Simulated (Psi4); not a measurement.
# HF/3-21G run of NaF (SMILES [F][Na])

What is the vertical singlet–triplet gap of NaF at HF/3-21G? 

The calculation is run with Psi4 1.11.

1 further run of the same task is left out (it didn't finish).

## 1. The structure to begin with

NaF: 2 atoms, total charge 0, spin state singlet. As SMILES, `[F][Na]`. The coordinates come from a PBE0-D4/def2-TZVP relaxation.

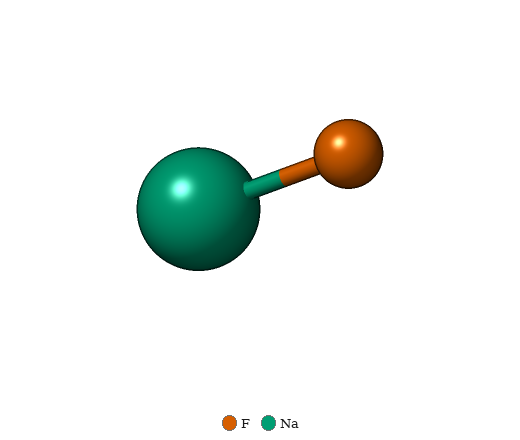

Viewed from a chosen angle; fluorine orange, sodium teal.

## 2. Energy and gradient at HF/3-21G

fna.xyz

```xyz
2
FNa
F     -0.804100     0.240100    -0.422400
Na     0.833600    -0.300300     0.426500
```

fna.py

```python
import psi4

psi4.set_memory('1600 MB')
psi4.set_num_threads(1)
psi4.set_output_file('fna.out', False)

with open('fna.xyz') as f:
    atoms = ''.join(f.readlines()[2:])
mol = psi4.geometry('0 1\n' + atoms + 'symmetry c1')

psi4.set_options(dict(puream=True, e_convergence=1e-09, d_convergence=1e-08, scf_type='pk'))

energy_value, wavefunction = psi4.gradient("hf/3-21G", molecule=mol, return_wfn=True)
psi4.oeprop(wavefunction, "WIBERG_LOWDIN_INDICES", "QUADRUPOLE", "MULLIKEN_CHARGES", title="HF")
print('gradient / Eh bohr^-1')
print(energy_value.np.round(6))
print(f'energy = {wavefunction.energy():.10f} Eh')
```

Run with:

```sh
$ python fna.py
```

fna.out:

```text
[...]
  Running in c1 symmetry.
[...]
  Nuclear repulsion =   27.254943605581587
[...]
  Multiplicity = 1
[...]
  Nalpha       = 10
  Nbeta        = 10
[...]
    Number of basis functions: 22
[...]
   @RHF iter   1:  -259.67931455465128   -6.33148e-01   2.26349e-02 ADIIS/DIIS
[...]
   @RHF iter  10:  -259.76478382038766    1.70530e-13   2.16839e-09 DIIS
[...]
    Orbital Energies [Eh]
    ---------------------
    Doubly Occupied:
       1A    -40.210685     2A    -25.859371     3A     -2.764725
       4A     -1.484659     5A     -1.484659     6A     -1.483963
       7A     -1.255898     8A     -0.367840     9A     -0.359693
      10A     -0.359693
[...]
  @RHF Final Energy:  -259.76478382038766
   => Energetics <=
    Nuclear Repulsion Energy =             27.2549436055815875
    One-Electron Energy =                -422.7770823057327334
    Two-Electron Energy =                 135.7573548797634544
    Total Energy =                       -259.7647838203876631
[...]
  -Total Gradient:
     Atom            X                  Y                   Z
    ------   -----------------  -----------------  -----------------
       1       -0.000000000000     0.000000000000    -0.013931950025
       2        0.000000000000    -0.000000000000     0.013931950026
[...]
 Multipole Moments:
 ------------------------------------------------------------------------------------
     Multipole            Electronic (a.u.)      Nuclear  (a.u.)        Total (a.u.)
 ------------------------------------------------------------------------------------
 L = 1.  Multiply by 2.5417464519 to convert [e a0] to [Debye]
 Dipole X            :          0.0000000           -0.0000000            0.0000000
 Dipole Y            :         -0.0000000            0.0000000           -0.0000000
 Dipole Z            :          2.8721974            0.1794646            3.0516620
 Magnitude           :                                                    3.0516620
 L = 2.  Multiply by 1.3450342976 to convert [e a0^2] to [Debye ang]
 Quadrupole XX       :         -7.3075857            0.0000000           -7.3075857
 Quadrupole XY       :         -0.0000000           -0.0000000           -0.0000000
[...]
  Mulliken Charges: (a.u.)
   Center  Symbol    Alpha    Beta     Spin     Total
       1     F     4.84644  4.84644  0.00000 -0.69287
       2    NA     5.15356  5.15356  0.00000  0.69287
   Total alpha = 10.00000, Total beta = 10.00000, Total charge = -0.00000
  Wiberg Bond Indices using Orthogonal Lowdin Orbitals:
[...]
```

The script printed:

```text
gradient / Eh bohr^-1
[[-0.        0.       -0.013932]
 [ 0.       -0.        0.013932]]
energy = -259.7647838204 Eh
```

It took 1.2 s on 1 thread of Intel Xeon 6975P-C (Granite Rapids), shared host; peak memory 0.18 GiB.

## 3. The triplet

fna.xyz is that of step 2.

fna.py

```python
import psi4

psi4.set_memory(1600000000)
psi4.set_num_threads(1)
psi4.core.set_output_file('fna.out', False)

with open('fna.xyz') as f:
    atoms = ''.join(f.readlines()[2:])
molecule = psi4.geometry('0 3\n' + atoms + 'symmetry c1\nno_reorient\nno_com')

psi4.set_options({
    'reference': 'uhf',
    'puream': True,
    'e_convergence': 1e-09,
    'd_convergence': 1e-08,
    'scf_type': 'pk',
    'maxiter': 100,
})

result, w = psi4.gradient("scf/3-21G", return_wfn=True)
psi4.oeprop(w, "MAYER_INDICES", "DIPOLE", "WIBERG_LOWDIN_INDICES")
print('gradient / Eh bohr^-1')
print(result.np.round(6))
print(f'energy = {w.energy():.10f} Eh')
```

Run with:

```sh
$ python fna.py
```

fna.out:

```text
[...]
  Running in c1 symmetry.
[...]
  Nuclear repulsion =   27.254943605581591
[...]
  Multiplicity = 3
[...]
  Nalpha       = 11
  Nbeta        = 9
[...]
    Number of basis functions: 22
[...]
   @UHF iter   1:  -259.67933376469625   -6.33167e-01   4.87696e-03 DIIS/ADIIS
[...]
   @UHF iter  10:  -259.68559752905497   -1.27898e-11   3.73625e-09 DIIS
[...]
   @S^2 Observed:                2.000595112E+00
[...]
    Orbital Energies [Eh]
    ---------------------
    Alpha Occupied:
       1A    -40.216118     2A    -26.352805     3A     -2.776324
       4A     -1.734500     5A     -1.491415     6A     -1.491361
       7A     -1.490964     8A     -0.895576     9A     -0.803195
      10A     -0.795455    11A     -0.164807
    Alpha Virtual:
      12A      0.026121    13A      0.028035    14A      0.039460
      15A      0.128595    16A      0.156531    17A      0.159305
      18A      0.207511    19A      2.006061    20A      2.084695
      21A      2.105732    22A      3.340370
[...]
  @UHF Final Energy:  -259.68559752905497
   => Energetics <=
    Nuclear Repulsion Energy =             27.2549436055815910
    One-Electron Energy =                -418.8771001299541012
    Two-Electron Energy =                 131.9365589953175402
    Total Energy =                       -259.6855975290549168
  UHF NO Occupations:
  HONO-2 :    9  A 1.9998338
  HONO-1 :   10  A 1.0000000
[...]
  -Total Gradient:
     Atom            X                  Y                   Z
    ------   -----------------  -----------------  -----------------
       1        0.036758387130    -0.012129347503     0.019053669680
       2       -0.036758387132     0.012129347503    -0.019053669681
[...]
 Multipole Moments:
 ------------------------------------------------------------------------------------
     Multipole            Electronic (a.u.)      Nuclear  (a.u.)        Total (a.u.)
 ------------------------------------------------------------------------------------
 L = 1.  Multiply by 2.5417464519 to convert [e a0] to [Debye]
 Dipole X            :         -4.7357468            3.6522737           -1.0834731
 Dipole Y            :          2.5163421           -2.1588231            0.3575190
 Dipole Z            :         -2.2432844            1.6816673           -0.5616171
 Magnitude           :                                                    1.2716712
[...]
```

On the terminal:

```text
gradient / Eh bohr^-1
[[ 0.036758 -0.012129  0.019054]
 [-0.036758  0.012129 -0.019054]]
energy = -259.6855975291 Eh
```

Run time: 1.4 s. Hardware: 1 thread of Intel Xeon 6975P-C (Granite Rapids), shared host; peak memory 0.18 GiB.

## 4. Summary of results

Level: HF/3-21G.

| quantity | value |
| --- | --- |
| singlet: total energy | -259.76478 Eh |
| singlet: dipole moment | 7.76 D |
| singlet: HOMO energy | -9.79 eV |
| singlet: LUMO energy | -0.19 eV |
| singlet: HOMO–LUMO gap | 9.60 eV |
| singlet: largest force on an atom | 0.716 eV/Å |
| triplet: total energy | -259.68560 Eh |
| triplet: dipole moment | 3.23 D |
| triplet: HOMO energy (highest over α and β) | -4.48 eV |
| triplet: LUMO energy (lowest over α and β) | 0.06 eV |
| triplet: ⟨S²⟩ | 2.001 |
| triplet: largest force on an atom | 2.219 eV/Å |
| vertical energy of the triplet above the singlet | 2.155 eV |

In words: At this shape the triplet lies 2.15 eV (50 kcal/mol) above the singlet. The largest force (singlet) is 0.72 eV/Å: the shape isn't a stationary point for this species at this level.
